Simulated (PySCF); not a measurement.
## NMR shielding calculation of C$_{6}$H$_{9}$NS

System: C$_{6}$H$_{9}$NS, SMILES CC#CCN(C)C=S.
Method: GIAO PBE0/pcSseg-1 NMR shielding, non-relativistic, gas phase (PySCF 2.14.0).

The geometry comes from this level: GFN2-xTB. Figures and captions count atoms from 1; the log counts them from 0 in places.

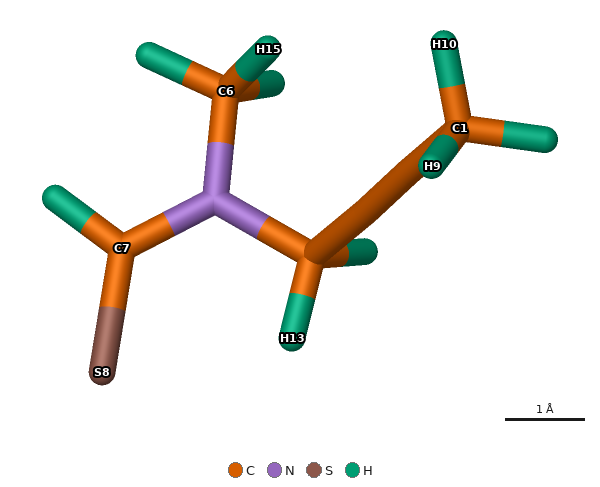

**Figure 1.** The structure (stick view, seen at a tilt; atoms are numbered from 1 in the order of the input). Bond lengths as drawn: C–C 1.20 to 1.45 Å, C–H 1.09 to 1.10 Å, C–N 1.33 to 1.45 Å and C–S 1.64 Å.

**Input file**
```
{"job": {"kind": "nmr", "xc": "PBE0", "basis": "pcSseg-1"}, "charge": 0, "multiplicity": 1}
C      3.287201     0.081312     0.695035
C      1.955998     0.034571     0.133795
C      0.863461    -0.010976    -0.357649
C     -0.480239    -0.062347    -0.905865
N     -1.481423    -0.143289     0.141504
C     -1.545544     0.979821     1.038876
C     -2.282131    -1.198880     0.255370
S     -2.300085    -2.510380    -0.723229
H      3.669006    -0.929884     0.831036
H      3.268233     0.586396     1.660583
H      3.952763     0.624936     0.025332
H     -0.663541     0.834562    -1.511814
H     -0.592433    -0.952458    -1.534478
H     -1.818935     1.884906     0.488660
H     -0.569303     1.139881     1.503071
H     -2.285619     0.800453     1.815867
H     -2.984407    -1.146592     1.083460
```

The first line tells a small driver script what to run in PySCF; the rest is the geometry in Å.

Hardware: 1 CPU thread, shared host.

Launch command:
```bash
OMP_NUM_THREADS=1 python <driver script> task.json out
```

**Output**
```
coarse grid: 14784 points
cycle   1  E = -686.2639925593  dE =  1.178e+00  |g| = 4.889e-01  |ddm| = 4.164e+00
cycle   2  E = -686.1202585509  dE =  1.437e-01  |g| = 8.912e-01  |ddm| = 1.787e+00
cycle   3  E = -686.3302762281  dE = -2.100e-01  |g| = 1.722e-01  |ddm| = 1.234e+00
cycle   4  E = -686.3374194043  dE = -7.143e-03  |g| = 5.238e-02  |ddm| = 2.506e-01
cycle   5  E = -686.3378414414  dE = -4.220e-04  |g| = 3.314e-02  |ddm| = 7.107e-02
cycle   6  E = -686.3381004251  dE = -2.590e-04  |g| = 5.434e-03  |ddm| = 2.774e-02
cycle   7  E = -686.3381076049  dE = -7.180e-06  |g| = 1.256e-03  |ddm| = 6.754e-03
final grid: 138336 points
cycle   8  E = -686.3874651492  dE = -2.994e-05  |g| = 1.010e-02  |ddm| = 4.428e-02
cycle   9  E = -686.3874089986  dE =  5.615e-05  |g| = 1.742e-02  |ddm| = 3.231e-02
cycle  10  E = -686.3874898638  dE = -8.087e-05  |g| = 3.089e-03  |ddm| = 2.370e-02
cycle  11  E = -686.3874921363  dE = -2.272e-06  |g| = 4.858e-04  |ddm| = 2.898e-03
cycle  12  E = -686.3874921789  dE = -4.263e-08  |g| = 2.740e-04  |ddm| = 5.951e-04
cycle  13  E = -686.3874921965  dE = -1.758e-08  |g| = 5.121e-05  |ddm| = 2.554e-04
cycle  14  E = -686.3874921972  dE = -7.269e-10  |g| = 1.437e-05  |ddm| = 8.283e-05
```

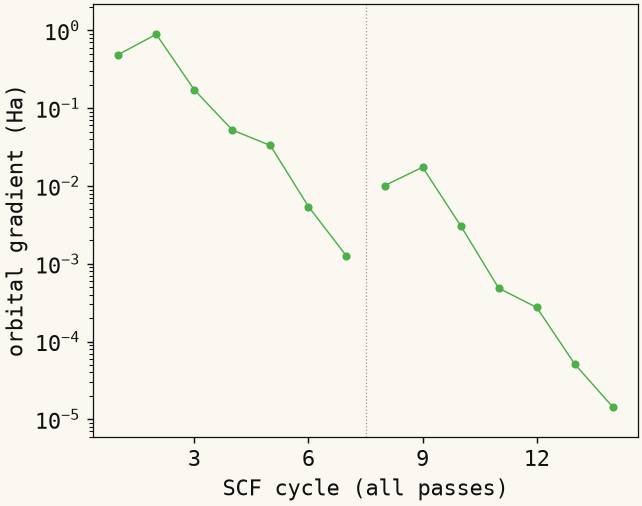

**Figure 2.** Convergence of the self-consistent field: orbital gradient against the SCF cycle. The dotted line marks the change from a coarse to the final integration grid. The first 7 cycles use a coarse grid, the final grid takes over at cycle 8, and the field converges after 14 cycles in all.

```
converged SCF energy = -686.3874921972

GIAO shielding tensors (ppm)
atom      isotropic    diamagn.    paramagn.     s11        s22        s33       span
  0 C      182.460     253.369     -70.909    174.956    175.207    197.217     22.261
  1 C       99.419     267.220    -167.801     11.713     20.623    265.922    254.209
  2 C      106.603     265.869    -159.266     20.188     23.874    275.747    255.558
  3 C      149.186     250.903    -101.718    123.610    153.198    170.748     47.138
  4 N       97.776     332.238    -234.462    -50.231    166.308    177.251    227.482
  5 C      145.187     247.147    -101.960    119.656    130.766    185.138     65.482
  6 C       -8.010     250.130    -258.140   -150.913     21.210    105.674    256.587
  7 S      194.350    1056.779    -862.430   -274.478    148.166    709.362    983.840
  8 H       29.651      28.616       1.035     24.284     27.954     36.716     12.433
  9 H       29.750      29.909      -0.159     24.362     28.421     36.468     12.105
 10 H       29.666      27.595       2.071     24.492     27.711     36.795     12.303
 11 H       28.571      30.883      -2.311     23.305     27.513     34.896     11.592
 12 H       24.799      29.136      -4.337     18.667     24.526     31.203     12.536
 13 H       28.823      29.676      -0.853     25.124     26.029     35.316     10.193
 14 H       27.890      31.699      -3.809     22.756     28.503     32.411      9.655
 15 H       28.583      30.427      -1.845     25.006     27.341     33.402      8.396
 16 H       22.588      28.347      -5.759     18.210     20.144     29.408     11.198
```

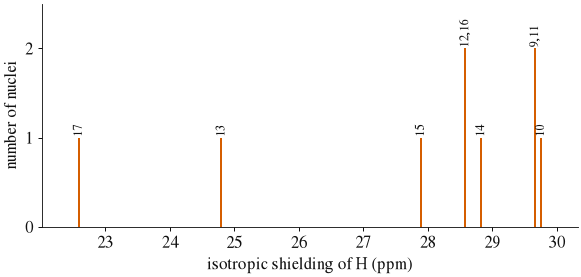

**Figure 3.** Isotropic shieldings of the hydrogen nuclei in this fixed geometry, labelled by atom number; shielding grows to the right, so chemical shift grows to the left. The least shielded is H17 (22.6 ppm), the most shielded H10 (29.8 ppm).

**Key numbers**

- outcome: converged
- total energy: −686.387492 hartree
- HOMO: −6.00 eV
- LUMO: −0.74 eV
- dipole moment: 5.20 D
- isotropic shielding, C: −8.0 to 182.5 ppm
- isotropic shielding, N: 97.8 ppm
- isotropic shielding, S: 194.3 ppm
- isotropic shielding, H: 22.6 to 29.8 ppm
- wall time: 22 s
- peak memory: 0.84 GiB

Hardware: one thread of Arm Neoverse V2. The machine was shared with other jobs.
